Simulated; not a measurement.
Input

```
crystal:
  lattice:
    - [3.7792399233, 0.0, 0.0]
    - [0.0, 3.9245650567, 0.0]
    - [0.0, 0.0, 5.5918219617]
  atoms:
    - { symbol: La, position: [0.0, 0.5, 0.5] }
    - { symbol: Zr, position: [0.5, 0.0, 0.0] }
    - { symbol: O, position: [0.0, 0.0, 0.2230491434] }
    - { symbol: O, position: [0.0, 0.0, 0.7769508566] }
    - { symbol: O, position: [0.5, 0.5, 0.0] }
    - { symbol: F, position: [0.5, 0.0, 0.5] }
basis:
  ecutwfc: 420
kpoints:
  mp_grid: { grid: [8, 8, 6] }
hamiltonian:
  xc: pbe
scf:
  occupations: { method: gaussian, width: 0.02 }
output:
  forces: true
  stress: true
  eigenvalues: true
  write_density: true
  write_potential: true
  elf: true
  volumetric_format: npy
relax:
  adjacent_minimum: "off"
  f_tol: 0.01
  max_steps: 80
  cell: { stress_tol: 0.05 }
```

Run with:

```sh
dft run input.yaml --threads 1 --pin off --max-ram 2560MiB --backend cpu --events-out ev --progress --plain --runs-dir out
```

Below, planes, directions and counts refer to the conventional cell (a = 3.77 Å, b = 3.92 Å, c = 5.61 Å, α = 90.00°, β = 90.00°, γ = 90.00°).

The fields are those of the run's last geometry, not of the input's.

Space group Pmmm; a structure generated by program, which may or may not match a known phase.

All numbers below come from an electronic-structure code, DFT PBE, scalar-relativistic, plane waves, PAW.

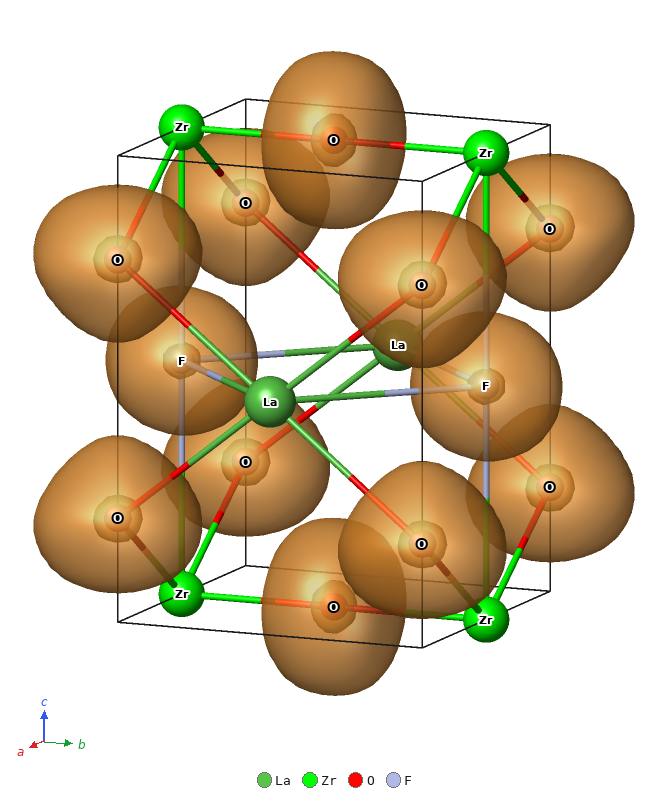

LaZrO₃F. Isosurface of the ELF at 0.6 (orange), seen slightly off an axis. Core shells and regions of very low density are left out. Sticks mark near contacts.

Q: Describe the localisation domains.

A: The ELF exceeds this value in one region wrapped around F (its valence shell) and three regions wrapped around O (the valence shell of each), counted in one cell of 6 atoms. Any copies at cell faces, edges or corners count once.

Values along some short contacts:
Zr–O (1.96 Å): the ELF peaks at about 0.85 in the valence shell of O, 0.6 Å from its nucleus, and drops to about 0.25 between the two atoms: no shared electron pair shows on this line. La–O (2.50 Å): the ELF is about 0.25 at the midpoint: a closed-shell, largely ionic contact.

Cost: the PBE cell relaxation behind this (6 atoms in its input) took 2.4 min of wall time on one thread of Intel Xeon at 2.5 GHz (Skylake/Cascade Lake), with a peak memory of 0.55 GiB. The host was shared, and the program was a development build.
